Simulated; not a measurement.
A series of calculations on CH6N

## 1. Relaxation

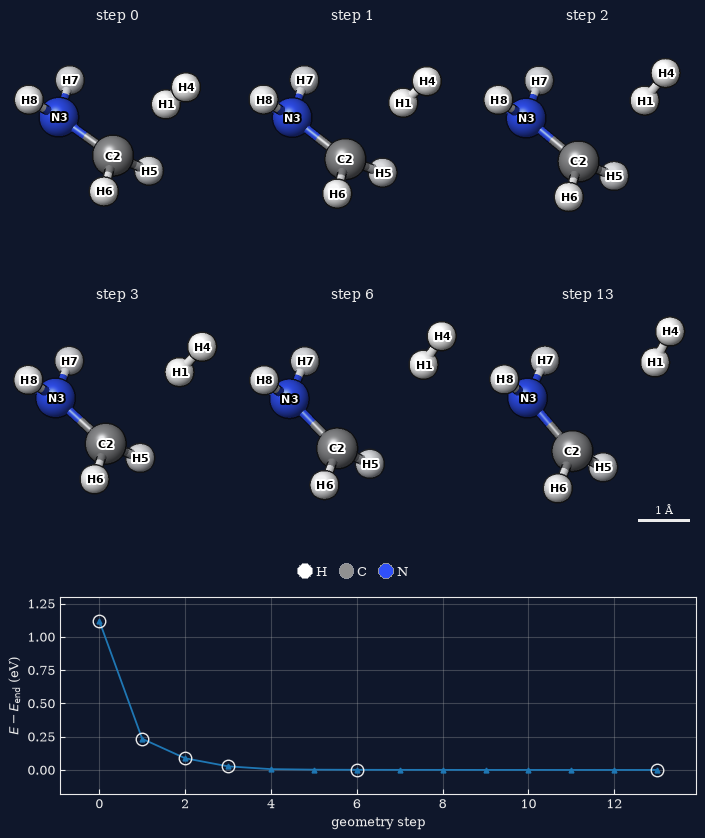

Frames of a relaxation of CH₆N (multiplicity 2) (started from a transition state, displaced along its imaginary mode), marked on the history of the run. A ball-and-stick model, seen at a tilt.

Computed with UKS PBE0-D4/def2-TZVP. Set-up: force threshold 0.005 eV/Å; at most 200 steps.

Describe the path.

The energy falls by 1.122 eV in 13 geometry steps. Largest force component: 8.9 eV/Å at the start, 0.0021 eV/Å at the end. The largest move after the best rigid fit is that of H4, 0.81 Å. Largest moves by element: H 0.81 Å, C 0.43 Å, N 0.05 Å. Among the contacts that change: H1–H4 0.599 → 0.750 Å, C2–N3 1.368 → 1.384 Å. Cost: 17 s on 2 threads of Arm Neoverse V2 (shared host). From step 0 to 1: H4 moves most (0.19 Å), energy −0.887 eV. From step 1 to 2: H4 moves most (0.19 Å), energy −0.146 eV. From step 2 to 3: H1 moves most (0.20 Å), energy −0.061 eV. From step 3 to 6: H1 moves most (0.27 Å), energy −0.026 eV. From step 6 to 13: H4 moves most (0.14 Å), energy −0.001 eV.

## 2. Relaxation

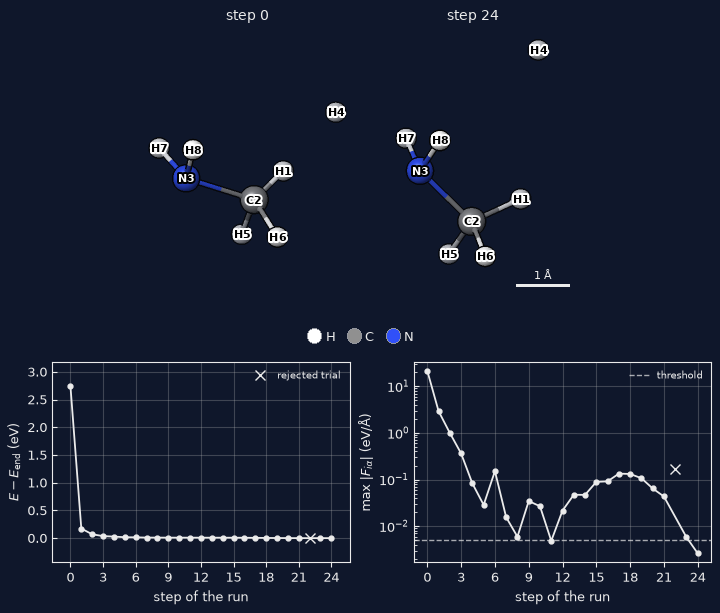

First and last geometry of a relaxation of CH6N (multiplicity 2) (started from a transition state, displaced along its imaginary mode), with the history of the run. Style: ball-and-stick. Shown at a tilt.

Level of theory: UKS PBE0-D4/def2-TZVP.

Input file:
```yaml
crystal:
  periodic: [false, false, false]
  atoms:
    - {symbol: H, position_ang: [-0.605887, -0.593704, -0.235787]}
    - {symbol: C, position_ang: [-0.227629, 0.098752, -0.413155]}
    - {symbol: N, position_ang: [0.815537, 0.653572, 0.468996]}
    - {symbol: H, position_ang: [-1.277326, -1.928134, 0.189322]}
    - {symbol: H, position_ang: [0.235399, 0.028924, -1.424915]}
    - {symbol: H, position_ang: [-0.977870, 0.912572, -0.547149]}
    - {symbol: H, position_ang: [1.587442, 0.007436, 0.566172]}
    - {symbol: H, position_ang: [0.450233, 0.820782, 1.396517]}
basis:
  gaussian: {orbitals: def2-TZVP}
magnetization: {spin_polarized: true, initial_magnetization: 1}
hamiltonian: {xc: pbe0, dispersion: d4}
relax: {f_tol: 0.005, max_steps: 200}
```

Run as
```bash
dft run in.yaml --threads 2 --pin off --events-out ev --progress --plain --max-ram 4352MiB
```

Did the run converge, and what did it change?

It converged. The largest move after the best rigid fit is that of H4, 1.28 Å. Largest moves by element: H 1.28 Å, C 0.44 Å, N 0.23 Å. Some distances before and after: H1–C2 0.809 → 1.100 Å, C2–H5 1.115 → 1.092 Å, C2–N3 1.475 → 1.453 Å. Among the angles between lasting bonds that change: H1–C2–N3 121.5° → 115.4°, H5–C2–H6 102.5° → 107.0°, N3–C2–H5 105.8° → 109.4°. Over 23 accepted moves (24 points after the start) the energy falls by 2.743 eV. Largest force component: 21 eV/Å at the start, 0.0026 eV/Å at the end. The line search rejected the trial step at point 22 of the run, counted from 0. The forces were under the threshold at step 11 (counted from 0), but the run went on from there.

| step | E − E(0), eV | largest force component, eV/Å | note |
| --- | --- | --- | --- |
| 0 | 0.0000 | 21.4153 |  |
| 1 | -2.5697 | 2.9264 |  |
| 2 | -2.6735 | 0.9973 |  |
| 3 | -2.7058 | 0.3628 |  |
| 4 | -2.7150 | 0.0825 |  |
| 5 | -2.7264 | 0.0286 |  |
| 6 | -2.7282 | 0.1512 |  |
| 7 | -2.7327 | 0.0155 |  |
| 8 | -2.7332 | 0.0059 |  |
| 9 | -2.7341 | 0.0346 |  |
| 10 | -2.7343 | 0.0267 |  |
| 11 | -2.7344 | 0.0048 |  |
| 12 | -2.7345 | 0.0216 |  |
| 13 | -2.7347 | 0.0472 |  |
| 14 | -2.7349 | 0.0469 |  |
| 15 | -2.7354 | 0.0891 |  |
| 16 | -2.7360 | 0.0914 |  |
| 17 | -2.7377 | 0.1338 |  |
| 18 | -2.7391 | 0.1318 |  |
| 19 | -2.7410 | 0.1068 |  |
| 20 | -2.7421 | 0.0645 |  |
| 21 | -2.7427 | 0.0433 |  |
| 22 | -2.7417 | 0.1682 | rejected |
| 23 | -2.7429 | 0.0058 |  |
| 24 | -2.7429 | 0.0026 |  |

## 3. Reaction

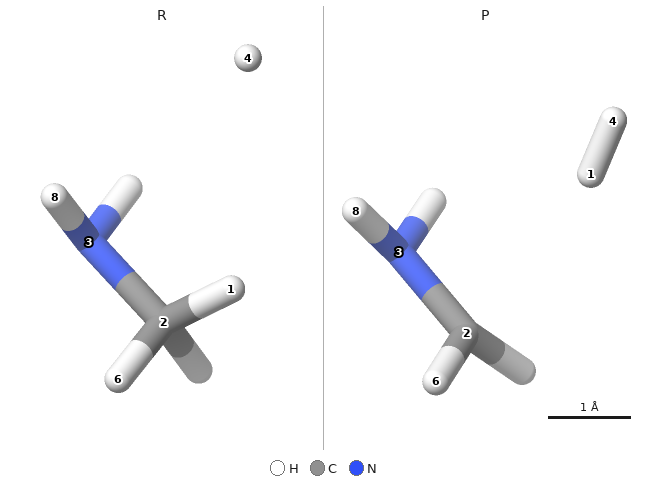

Reactant (R) and product (P) of one elementary step of CH6N (multiplicity 2). A stick model, seen at a tilt.

Stationary points at PBE0-D4/def2-TZVP, single-point energies with CCSD(T)/CBS (def2-TZVPP where no basis is named). The energies are electronic, without zero-point or thermal terms, and both ends are the minima reached downhill from the saddle, with any fragments still in contact. CCSD(T)/CBS stands for a frozen-core estimate: MP2 correlation extrapolated from def2-TZVPP and def2-QZVPP, CCSD(T) minus MP2 from the smaller set.

R:
```xyz
8

H    -0.8406   -0.4293   -0.7377
C    -0.1686    0.4395   -0.6756
N     0.6998    0.4727    0.4885
H    -0.7905   -2.4003    1.3403
H     0.4406    0.4545   -1.5822
H    -0.7865    1.3401   -0.6921
H     1.2905   -0.3482    0.5176
H     0.1552    0.4712    1.3412
```

P:
```xyz
8

H    -1.1100   -1.6640    0.1427
C     0.0252    0.7045   -0.6704
N     0.8263    0.6750    0.4582
H    -1.2875   -2.2868    0.5202
H     0.4966    0.4582   -1.6122
H    -0.7964    1.4079   -0.6696
H     1.5017   -0.0725    0.4936
H     0.3442    0.7780    1.3375
```

**Predict the saddle point between them and the barrier.**

Counted by bonded pieces, R holds CH₅N + H and P holds CH₄N + H₂. From R over the saddle to P, a bond forms: H1–H4 (2.86 → 1.08 → 0.75 Å). A bond breaks: H1–C2 (1.10 → 1.24 → 2.75 Å). The saddle has one imaginary mode, 846i cm⁻¹. With CCSD(T)/CBS the barrier is 7.1 kcal/mol from R and 16.8 kcal/mol from P, and P lies 9.7 kcal/mol below R.

Saddle geometry:

```xyz
8

H    -0.7260   -0.8523   -0.1425
C    -0.1698    0.2165   -0.4504
N     0.8138    0.6431    0.4728
H    -1.2007   -1.7775    0.1328
H     0.2531    0.0127   -1.4347
H    -0.9956    0.9249   -0.5256
H     1.5857   -0.0028    0.5568
H     0.4394    0.8355    1.3908
```

The saddle point in the same view, with dashed sticks for the bonds that form or break:

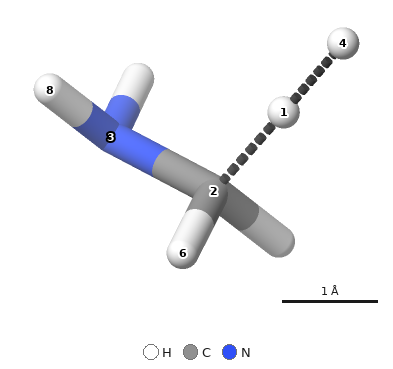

## 4. Path

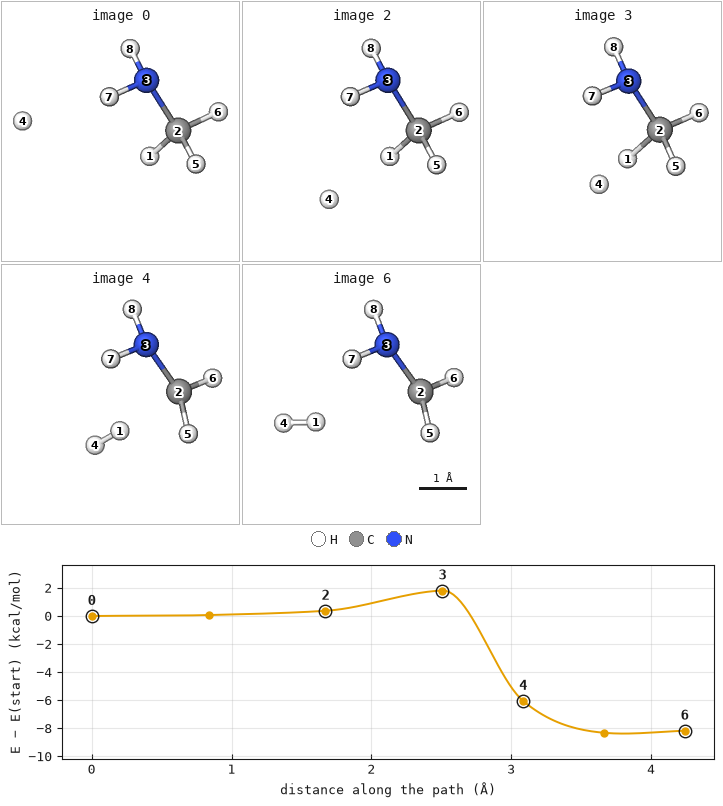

A nudged-elastic-band calculation for CH6N (multiplicity 2), made up of CH5N and H. Images are numbered from 0 (start) to 6 (end). A ball-and-stick model, seen from a free direction.

The calculation used UKS PBE0-D4/def2-SVP.

The input:
```yaml
crystal:
  periodic: [false, false, false]
  atoms:
    - {symbol: H, position_ang: [-0.816880, -0.323117, -0.814456]}
    - {symbol: C, position_ang: [-0.104228, 0.498058, -0.647302]}
    - {symbol: N, position_ang: [0.693764, 0.393299, 0.561997]}
    - {symbol: H, position_ang: [-0.996344, -2.444427, 1.102121]}
    - {symbol: H, position_ang: [0.557790, 0.545892, -1.514861]}
    - {symbol: H, position_ang: [-0.671022, 1.431636, -0.627297]}
    - {symbol: H, position_ang: [1.236878, -0.460393, 0.559275]}
    - {symbol: H, position_ang: [0.099941, 0.359252, 1.380523]}
basis:
  gaussian: {orbitals: def2-SVP}
magnetization: {spin_polarized: true, initial_magnetization: 1}
hamiltonian: {xc: pbe0, dispersion: d4}
neb:
  images: 5
  climbing: true
  max_iterations: 40
  initial_path: idpp
  final_atoms:
    - {symbol: H, position_ang: [-1.120306, -1.658765, 0.121533]}
    - {symbol: C, position_ang: [0.033153, 0.710163, -0.664043]}
    - {symbol: N, position_ang: [0.827334, 0.666157, 0.468983]}
    - {symbol: H, position_ang: [-1.303585, -2.283875, 0.492431]}
    - {symbol: H, position_ang: [0.508790, 0.469421, -1.605136]}
    - {symbol: H, position_ang: [-0.784402, 1.418283, -0.661829]}
    - {symbol: H, position_ang: [1.498307, -0.085412, 0.501799]}
    - {symbol: H, position_ang: [0.340609, 0.764227, 1.346262]}
```

Run as
```bash
dft run in.yaml --threads 2 --pin off --events-out ev --progress --plain --max-ram 4352MiB
```

> What happens along the path, and what is the barrier?

The energy climbs by 1.8 kcal/mol to image 3 and then falls by 10.0 kcal/mol, so the end point sits at −8.2 kcal/mol. Image 5 lies below both ends, at −8.3 kcal/mol, so an end isn't at the bottom of its valley. A hydrogen atom shifts from one atom to another. Breaking: H1–C2 (1.10 → 1.24 at the top → 2.75 Å). Forming: H1–H4 (2.86 → 1.10 at the top → 0.75 Å). The band converged in 17 iterations. The largest component of the band force went from 3.3 to 0.039 eV/Å. The climbing image converged on the top of the path. The largest force component is 0.53 eV/Å at the start and 0.47 eV/Å at the end; unless such forces sit on atoms held in place, that end is no minimum, and the barrier measured from it can be far off.

Limits of the set-up: the start holds two separate molecules, 2.9 Å apart at their closest, whose relative position is a soft coordinate.
